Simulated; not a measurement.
# Geometry relaxation of C2H4NSi

System: C2H4NSi, multiplicity 2.
Method: wB97X-V/def2-SVP, UKS.

Figures and captions count atoms from 1; the log counts them from 0 in places.

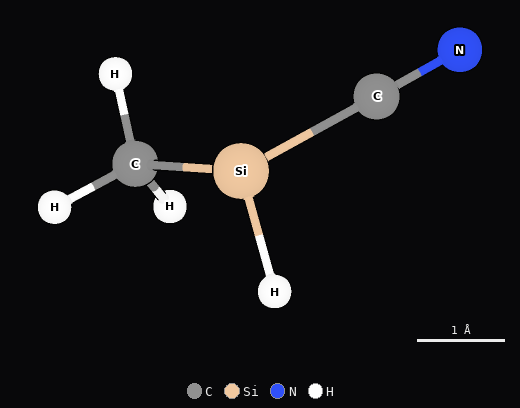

*The input geometry (ball-and-stick view, seen at a tilt).*

Bond lengths as drawn: C–H 1.09 Å, C–N 1.15 Å, C–Si 1.86 Å and H–Si 1.48 Å.

Input file:
```yaml
crystal:
  periodic: [false, false, false]
  atoms:
    - {symbol: C, position_ang: [-0.672000, 0.931100, -0.497500]}
    - {symbol: Si, position_ang: [-0.146800, -0.554600, 0.488300]}
    - {symbol: C, position_ang: [1.638300, -0.910100, 0.129800]}
    - {symbol: "N", position_ang: [2.747300, -1.112400, -0.107600]}
    - {symbol: H, position_ang: [-0.554100, 0.746100, -1.566800]}
    - {symbol: H, position_ang: [-0.072800, 1.803400, -0.229800]}
    - {symbol: H, position_ang: [-1.721900, 1.160400, -0.300900]}
    - {symbol: H, position_ang: [-0.893300, -1.779400, 0.117000]}
basis:
  gaussian: {orbitals: def2-SVP}
hamiltonian: {xc: {name: wB97X-V}}
relax: {}
magnetization: {spin_polarized: true, initial_magnetization: 1}
```

Run on 1 thread of Arm Neoverse V2, 24 GiB of memory available, shared host.

Command:
```bash
dft run run.yaml --threads 1 --pin off --max-ram 3480MiB --events-out events.jsonl --progress --plain --runs-dir runs
```

The program's output:
```
The last accepted step is kept in runs//last_step.txt (removed where the run ends without a failure and the disk answers)
Functional definition: wB97X-V
  name "wB97X-V"
  parameter omega = 0.3/bohr
  parameter cx = 0.167
  parameter cx1 = 0.603
  parameter cx2 = 1.194
  parameter css0 = 0.556
  parameter css1 = -0.257
  parameter cos0 = 1.219
  parameter cos1 = -1.850
  parameter b = 6.0
  parameter c = 0.01
  exchange = spin_sum(e_x_unif_sr(omega)*poly(b97_u_x, 1 - cx, cx1, cx2)) + cx*exact_x_sr(omega) + exact_x_lr(omega)
  correlation = spin_sum(e_c_pw_same_spin*poly(b97_u_same, css0, css1))
      + integral(e_c_pw_opposite_spin*poly(b97_u_opposite, cos0, cos1)) + vv10(b, c)
879 factors; integrals over basis functions are off by at most 3.6e-4 eV
293 factors; integrals over basis functions are off by at most 1.5e-6 eV
mean field evaluation 1: about -11492.7788 eV, gradient 3.0e1 eV
mean field evaluation 2: about -11492.4164 eV, gradient 3.4e1 eV
mean field evaluation 4: about -11497.5286 eV, gradient 1.7e0 eV
mean field evaluation 8: about -11497.5819 eV, gradient 1.6e-1 eV
mean field evaluation 16: about -11497.5825 eV, gradient 4.1e-4 eV
mean field -11497.58249326 eV, -422.5283632861 hartree, gradient 6.1e-5 eV, S^2 0.753188; 0 other end points of the search recorded, 0 dependent functions left out
the calculation of the forces begins
reference -11497.58249228 eV, -422.5283632500 hartree; 19, 18 occupied and 61, 62 virtual orbitals, 879 factors
relax step   1: F+E_penalty+E_count = -11497.58249326 eV  Δ(F+E_penalty+E_count) = +0.000e0 eV  max|allowed force component| = 1.147e0 eV/Å  Δτ_max = 0.0000 Å  (36 SCF iters, accepted)
these checks for a lower state are left out or cut short: starts, cluster_reference, orbital_swaps, neighbouring_geometries, increment
879 factors; integrals over basis functions are off by at most 3.8e-4 eV
293 factors; integrals over basis functions are off by at most 1.5e-6 eV
mean field -11497.60314827 eV, -422.5291223435 hartree, gradient 1.6e-5 eV, S^2 0.753697; 0 other end points of the search recorded, 0 dependent functions left out
the calculation of the forces begins
reference -11497.60314727 eV, -422.5291223069 hartree; 19, 18 occupied and 61, 62 virtual orbitals, 879 factors
relax step   2: F+E_penalty+E_count = -11497.60314827 eV  Δ(F+E_penalty+E_count) = -2.066e-2 eV  max|allowed force component| = 1.811e-1 eV/Å  Δτ_max = 0.0433 Å  (40 SCF iters, accepted)
these checks for a lower state are left out or cut short: starts, cluster_reference, orbital_swaps, neighbouring_geometries, increment
879 factors; integrals over basis functions are off by at most 3.8e-4 eV
293 factors; integrals over basis functions are off by at most 1.5e-6 eV
mean field evaluation 32: about -11497.6052 eV, gradient 8.6e-4 eV
mean field -11497.60523047 eV, -422.5291988630 hartree, gradient 2.6e-5 eV, S^2 0.753639; 0 other end points of the search recorded, 0 dependent functions left out
the calculation of the forces begins
reference -11497.60522947 eV, -422.5291988263 hartree; 19, 18 occupied and 61, 62 virtual orbitals, 879 factors
relax step   3: F+E_penalty+E_count = -11497.60523047 eV  Δ(F+E_penalty+E_count) = -2.082e-3 eV  max|allowed force component| = 1.153e-1 eV/Å  Δτ_max = 0.0079 Å  (35 SCF iters, accepted)
these checks for a lower state are left out or cut short: starts, cluster_reference, orbital_swaps, neighbouring_geometries, increment
879 factors; integrals over basis functions are off by at most 3.9e-4 eV
293 factors; integrals over basis functions are off by at most 1.5e-6 eV
mean field -11497.60669040 eV, -422.5292525144 hartree, gradient 1.7e-5 eV, S^2 0.753668; 0 other end points of the search recorded, 0 dependent functions left out
the calculation of the forces begins
reference -11497.60668940 eV, -422.5292524776 hartree; 19, 18 occupied and 61, 62 virtual orbitals, 879 factors
relax step   4: F+E_penalty+E_count = -11497.60669040 eV  Δ(F+E_penalty+E_count) = -1.460e-3 eV  max|allowed force component| = 1.885e-1 eV/Å  Δτ_max = 0.0323 Å  (37 SCF iters, accepted)
these checks for a lower state are left out or cut short: starts, cluster_reference, orbital_swaps, neighbouring_geometries, increment
879 factors; integrals over basis functions are off by at most 3.9e-4 eV
293 factors; integrals over basis functions are off by at most 1.5e-6 eV
mean field -11497.60711641 eV, -422.5292681702 hartree, gradient 2.6e-5 eV, S^2 0.753761; 0 other end points of the search recorded, 0 dependent functions left out
the calculation of the forces begins
reference -11497.60711541 eV, -422.5292681335 hartree; 19, 18 occupied and 61, 62 virtual orbitals, 879 factors
relax step   5: F+E_penalty+E_count = -11497.60711641 eV  Δ(F+E_penalty+E_count) = -4.260e-4 eV  max|allowed force component| = 1.379e-2 eV/Å  Δτ_max = 0.0141 Å  (37 SCF iters, accepted)
these checks for a lower state are left out or cut short: starts, cluster_reference, orbital_swaps, neighbouring_geometries, increment
879 factors; integrals over basis functions are off by at most 3.9e-4 eV
293 factors; integrals over basis functions are off by at most 1.5e-6 eV
mean field -11497.60712976 eV, -422.5292686608 hartree, gradient 2.6e-5 eV, S^2 0.753770; 0 other end points of the search recorded, 0 dependent functions left out
the calculation of the forces begins
reference -11497.60712876 eV, -422.5292686240 hartree; 19, 18 occupied and 61, 62 virtual orbitals, 879 factors
relax step   6: F+E_penalty+E_count = -11497.60712976 eV  Δ(F+E_penalty+E_count) = -1.335e-5 eV  max|allowed force component| = 2.423e-3 eV/Å  Δτ_max = 0.0015 Å  (29 SCF iters, accepted)
879 factors; integrals over basis functions are off by at most 3.9e-4 eV
293 factors; integrals over basis functions are off by at most 1.5e-6 eV
mean field evaluation 64: about -11497.6071 eV, gradient 1.7e-2 eV
```

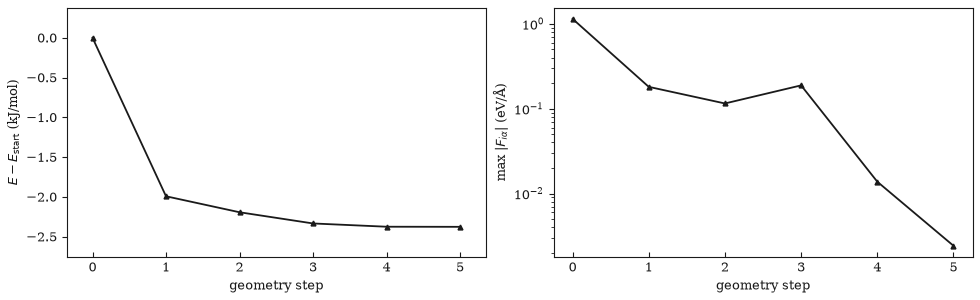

*Progress of the relaxation, step by step (the first geometry is step 0 here and step 1 in the log).*

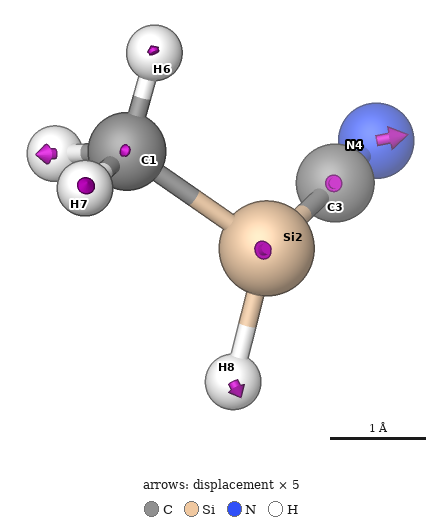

*The starting structure with the displacements as pink arrows, magnified 5 times (ball-and-stick view, seen at a tilt). The two geometries are laid on each other by the best rigid fit.*

After 5 geometry steps the energy has fallen by 2.38 kJ/mol. Largest force component: 1.1 eV/Å at the start, 0.0024 eV/Å at the end. N4 moves most after the best rigid fit: 0.071 Å. By element the largest moves are N 0.071 Å, H 0.049 Å, Si 0.043 Å, C 0.036 Å. Among the contacts that change: C1–Si2 1.859 → 1.876 Å, C1–H5 1.092 → 1.104 Å, C3–N4 1.152 → 1.161 Å, Si2–H8 1.482 → 1.490 Å. Among the angles that change: Si2–C3–N4 178.8° → 176.6°. (Atoms are counted from 1 in the order of the input.)

```
mean field -11497.60712976 eV, -422.5292686608 hartree, gradient 2.6e-5 eV, S^2 0.753770; 1 other end points of the search recorded, 0 dependent functions left out
the calculation of the forces begins
reference -11497.60712876 eV, -422.5292686240 hartree; 19, 18 occupied and 61, 62 virtual orbitals, 879 factors
Total energy: -11497.60712876 eV, -422.5292686240 hartree
Atom 0 at    -0.684852     0.945538    -0.502418 Å, force    -0.000864    -0.000415    -0.001314 eV/Å
Atom 1 at    -0.137022    -0.574353     0.450910 Å, force     0.000644    -0.000216     0.002057 eV/Å
Atom 2 at     1.656402    -0.926183     0.103170 Å, force    -0.002423     0.000779    -0.001393 eV/Å
Atom 3 at     2.790794    -1.120100    -0.052111 Å, force     0.001646     0.000199     0.000261 eV/Å
Atom 4 at    -0.592635     0.766885    -1.587712 Å, force     0.001128     0.001130     0.000154 eV/Å
Atom 5 at    -0.063695     1.816373    -0.240090 Å, force     0.000289    -0.001359    -0.000105 eV/Å
Atom 6 at    -1.735850     1.186383    -0.276880 Å, force     0.000038     0.000263     0.000234 eV/Å
Atom 7 at    -0.908442    -1.810044     0.137632 Å, force    -0.000457    -0.000382     0.000106 eV/Å
Dipole moment:    -0.749992     0.289943     0.002602 e Å
```

Trajectory as extended XYZ (Å, eV, eV/Å), 6 frames, from step=1 to step=6:
```
8
Properties=species:S:1:pos:R:3:forces:R:3 step=1 energy=-11497.58249
C    -0.6720    0.9311   -0.4975   -0.0501   0.0864   0.2051
Si   -0.1468   -0.5546    0.4883    0.0508  -0.1704   0.0329
C     1.6383   -0.9101    0.1298   -0.9585   0.1765   0.1635
N     2.7473   -1.1124   -0.1076    1.1473  -0.2009  -0.1730
H    -0.5541    0.7461   -1.5668    0.0684  -0.1122  -0.3953
H    -0.0728    1.8034   -0.2298    0.1737   0.2976   0.0624
H    -1.7219    1.1604   -0.3009   -0.3132   0.0977   0.0434
H    -0.8933   -1.7794    0.1170   -0.1183  -0.1747   0.0610
8
Properties=species:S:1:pos:R:3:forces:R:3 step=2 energy=-11497.60315
C    -0.6807    0.9446   -0.5000   -0.0327   0.0075  -0.0201
Si   -0.1442   -0.5728    0.4516    0.0479  -0.0708   0.1811
C     1.6548   -0.9197    0.1271    0.1278  -0.0464  -0.1713
N     2.7813   -1.1171   -0.0815   -0.1489   0.0379   0.1075
H    -0.5765    0.7613   -1.5802    0.0045   0.0071  -0.1170
H    -0.0677    1.8178   -0.2359    0.0565   0.0417   0.0292
H    -1.7330    1.1832   -0.2879   -0.0656   0.0075   0.0129
H    -0.9094   -1.8129    0.1392    0.0105   0.0155  -0.0222
8
Properties=species:S:1:pos:R:3:forces:R:3 step=3 energy=-11497.60523
C    -0.6816    0.9438   -0.5011   -0.0187   0.0262  -0.0254
Si   -0.1428   -0.5722    0.4594    0.0159  -0.0289   0.0635
C     1.6538   -0.9210    0.1236    0.0524  -0.0226  -0.1153
N     2.7803   -1.1181   -0.0809   -0.0585   0.0191   0.0747
H    -0.5757    0.7635   -1.5849    0.0013   0.0028  -0.0012
H    -0.0666    1.8171   -0.2332    0.0055   0.0003   0.0028
H    -1.7360    1.1824   -0.2892    0.0002  -0.0010   0.0003
H    -0.9067   -1.8110    0.1388    0.0019   0.0041   0.0007
8
Properties=species:S:1:pos:R:3:forces:R:3 step=4 energy=-11497.60669
C    -0.6854    0.9470   -0.5032   -0.0379   0.0088  -0.0010
Si   -0.1355   -0.5708    0.4524    0.0546   0.0008  -0.0042
C     1.6614   -0.9234    0.1071   -0.1885   0.0081   0.0093
N     2.7906   -1.1347   -0.0551    0.1328  -0.0064  -0.0080
H    -0.5920    0.7704   -1.5889    0.0121   0.0007   0.0094
H    -0.0724    1.8228   -0.2381    0.0111  -0.0091  -0.0043
H    -1.7388    1.1821   -0.2799    0.0137  -0.0073  -0.0009
H    -0.9032   -1.8089    0.1382    0.0020   0.0044  -0.0003
8
Properties=species:S:1:pos:R:3:forces:R:3 step=5 energy=-11497.60712
C    -0.6848    0.9457   -0.5024   -0.0023   0.0020   0.0027
Si   -0.1369   -0.5736    0.4518   -0.0023  -0.0092  -0.0059
C     1.6562   -0.9263    0.1035   -0.0099   0.0045   0.0022
N     2.7903   -1.1210   -0.0521    0.0138  -0.0021  -0.0019
H    -0.5926    0.7667   -1.5876   -0.0008  -0.0009  -0.0004
H    -0.0642    1.8172   -0.2409   -0.0003  -0.0023   0.0021
H    -1.7359    1.1856   -0.2762    0.0015   0.0023  -0.0033
H    -0.9075   -1.8098    0.1365    0.0003   0.0058   0.0044
8
Properties=species:S:1:pos:R:3:forces:R:3 step=6 energy=-11497.60713
C    -0.6849    0.9455   -0.5024   -0.0009  -0.0004  -0.0013
Si   -0.1370   -0.5744    0.4509    0.0006  -0.0002   0.0021
C     1.6564   -0.9262    0.1032   -0.0024   0.0008  -0.0014
N     2.7908   -1.1201   -0.0521    0.0016   0.0002   0.0003
H    -0.5926    0.7669   -1.5877    0.0011   0.0011   0.0002
H    -0.0637    1.8164   -0.2401    0.0003  -0.0014  -0.0001
H    -1.7358    1.1864   -0.2769    0.0000   0.0003   0.0002
H    -0.9084   -1.8100    0.1376   -0.0005  -0.0004   0.0001
```

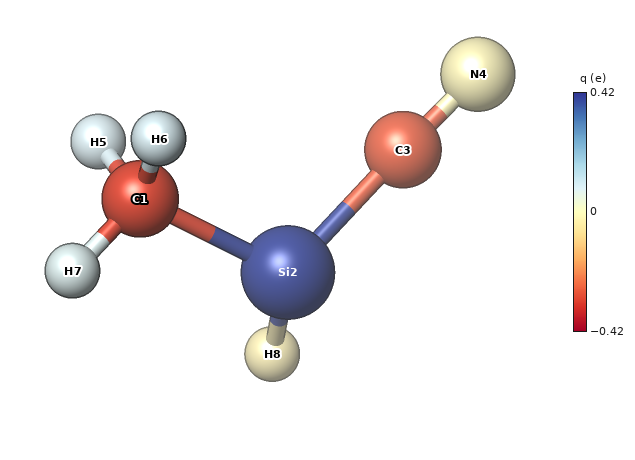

*Mulliken charges, as the colour of each atom (ball-and-stick view, seen at a tilt; atoms are numbered from 1 in the order of the input).*

By element: C −0.31 to −0.28, Si +0.40, N −0.02 and H −0.04 to +0.09 e.

Key numbers:

```tsv
quantity	value
outcome	converged
total energy	−422.529269 hartree
basis functions	80
largest force	0.003 eV/Å
⟨S²⟩	0.754
SCF solution under orbital rotations	stable
dipole moment	3.86 D
wall time	77 s
peak memory	0.31 GiB
```
